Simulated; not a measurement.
## Electronic structure of C₄H₉NSi (SMILES C=CC([SiH3])=NC) in real space

Input

```
crystal:
  periodic: [false, false, false]
  atoms:
    - { symbol: C, position_ang: [0.0431, -2.2627, 0.3597] }
    - { symbol: C, position_ang: [-0.4198, -0.9543, 0.4908] }
    - { symbol: C, position_ang: [0.1131, 0.2686, -0.1903] }
    - { symbol: Si, position_ang: [1.695, 0.1192, -1.3977] }
    - { symbol: "N", position_ang: [-0.2601, 1.4736, -0.0441] }
    - { symbol: C, position_ang: [-1.3734, 1.794, 0.861] }
    - { symbol: H, position_ang: [0.8393, -2.5249, -0.2879] }
    - { symbol: H, position_ang: [-0.4679, -2.9942, 0.8901] }
    - { symbol: H, position_ang: [-1.245, -0.7541, 1.2068] }
    - { symbol: H, position_ang: [2.7969, -0.5059, -0.6889] }
    - { symbol: H, position_ang: [1.2575, -0.796, -2.5035] }
    - { symbol: H, position_ang: [2.0763, 1.4197, -1.9526] }
    - { symbol: H, position_ang: [-2.343, 1.3113, 0.5194] }
    - { symbol: H, position_ang: [-1.172, 1.5139, 1.9147] }
    - { symbol: H, position_ang: [-1.5618, 2.8412, 0.852] }
basis:
  gaussian: { orbitals: "6-31G*" }
hamiltonian:
  xc: pbe0
  dispersion: d4
relax:
  f_tol: 0.015
  max_steps: 40
output:
  orbitals: {}
```

Run with:

```sh
dft run input.yaml --threads 2 --pin off --max-ram 3072MiB --backend cpu --events-out ev --progress --plain --runs-dir out
```

The fields are those of the relaxed geometry.

The calculation used RKS PBE0-D4/6-31G*.

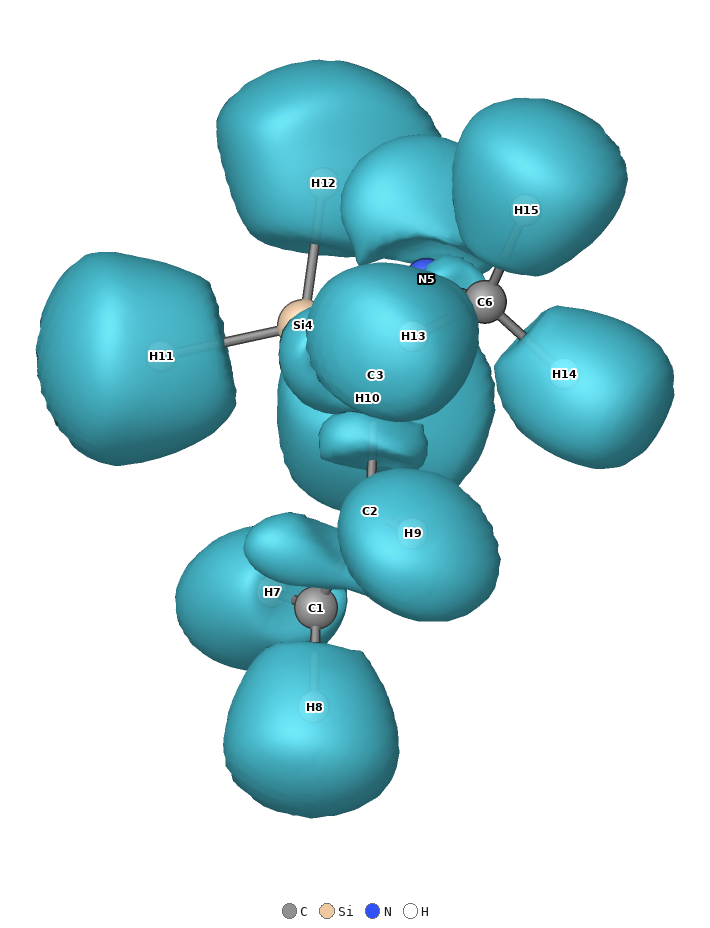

Figure 1. Isosurface of the electron localisation function at 0.8 (cyan), seen at an oblique angle. Core shells and regions of very low density are left out.

> Where are the electrons localised?

The surface consists of two regions between bonded C–C atoms (shared pairs), two regions between bonded C–N atoms (shared pairs), one region between bonded C–Si atoms (shared pairs), nine regions around hydrogen nuclei and one lobe on N, pointing away from the bonds (lone pairs). Along the contacts the grid gives the following. C–N (1.29 Å): the ELF peaks at about 0.90 between the atoms (localised, covalent bonding). C–C (1.34 Å): the ELF peaks at about 0.95 between the atoms: a short, multiple covalent bond.

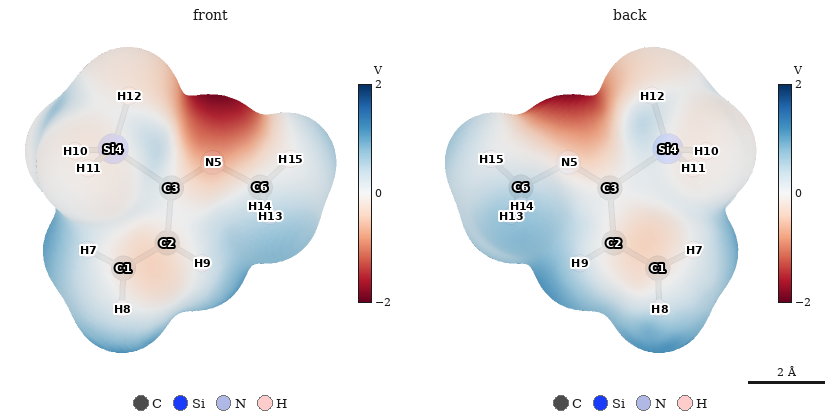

Figure 2. The molecular electrostatic potential painted on the density surface at 0.002 e/bohr³, seen from the front and from behind; red is negative and blue positive.

> Describe the electrostatic potential map.

The most negative region (about −1.8 V) lies over N5, the most positive (about +1.1 V) over H8 and H9. N5 is a likely acceptor of a hydrogen bond.

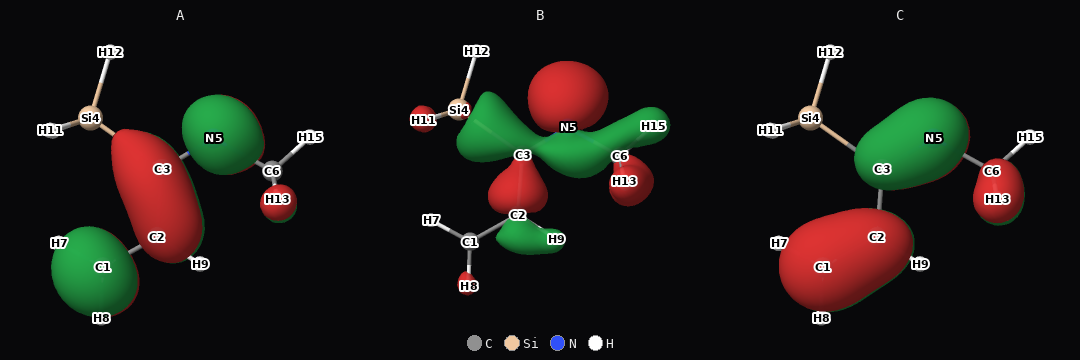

Figure 3. Three frontier orbitals at ±0.1 Å⁻³ᐟ² (green and red are the two phases), in no order.

> Which picture is the HOMO−1, the HOMO and the LUMO?

C is the HOMO−1 (−7.41 eV). It lies mainly on C1 (about 30 %), N5 (about 25 %), C2 (about 20 %) and C3 (about 10 %). B is the HOMO (−6.70 eV). By Hirshfeld shares it lies mainly on N5 (about 55 %), C3 (about 10 %), C6 (about 10 %), Si4 (about 10 %) and C2 (about 5 %). A is the LUMO (−1.34 eV). By Hirshfeld shares it lies mainly on C1 (about 25 %), N5 (about 25 %), C3 (about 20 %) and C2 (about 15 %).

> What is the HOMO–LUMO gap?

5.36 eV between the orbital energies.

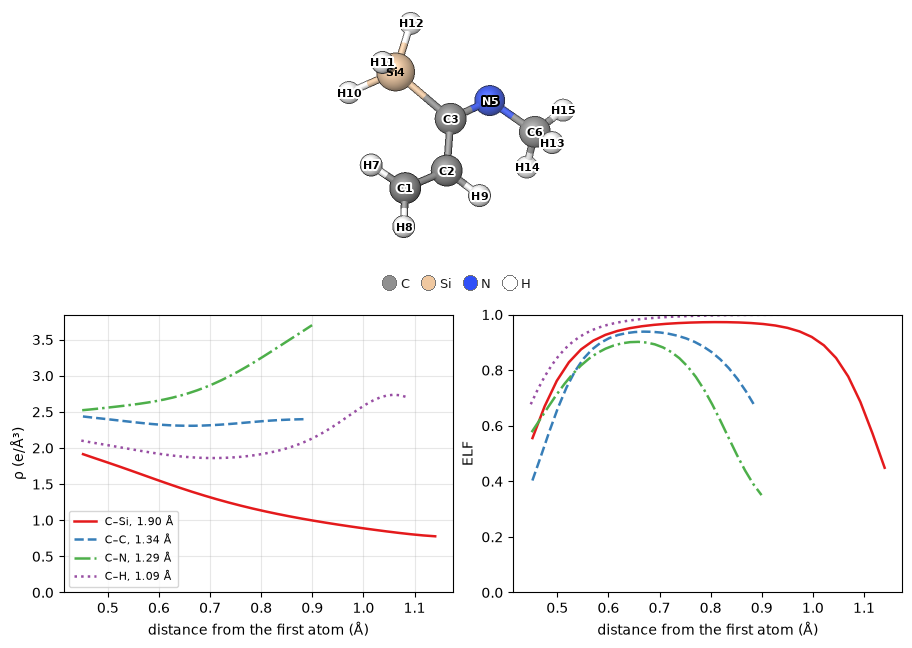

Figure 4. Total electron density and electron localisation function along straight lines between neighbouring atoms. The curves leave out the atomic cores. The structure is drawn too.

> What can be read from the curves?

C–Si (1.90 Å): ρ is about 0.94 e/Å³ halfway; the ELF peaks at about 1 between the atoms, as expected for localised, covalent bonding.
C–C (1.34 Å): ρ is about 2.3 e/Å³ halfway; the ELF peaks at about 0.95 between the atoms; a short, multiple covalent bond.
C–N (1.29 Å): ρ is about 2.7 e/Å³ halfway; the ELF peaks at about 0.90 between the atoms (a covalent bond).
C–H (1.09 Å): the density is about 2 e/Å³ at the midpoint; the ELF climbs to about 1 towards the hydrogen, as it does in any bond to H: a covalent bond by its length.

Time and hardware: the PBE0-D4/6-31G* relaxation behind this (15 atoms in its input) took 60 s of wall time on 2 threads of Arm Neoverse N1, with a peak memory of 0.27 GiB. The host was shared with other jobs. The program was a development build.
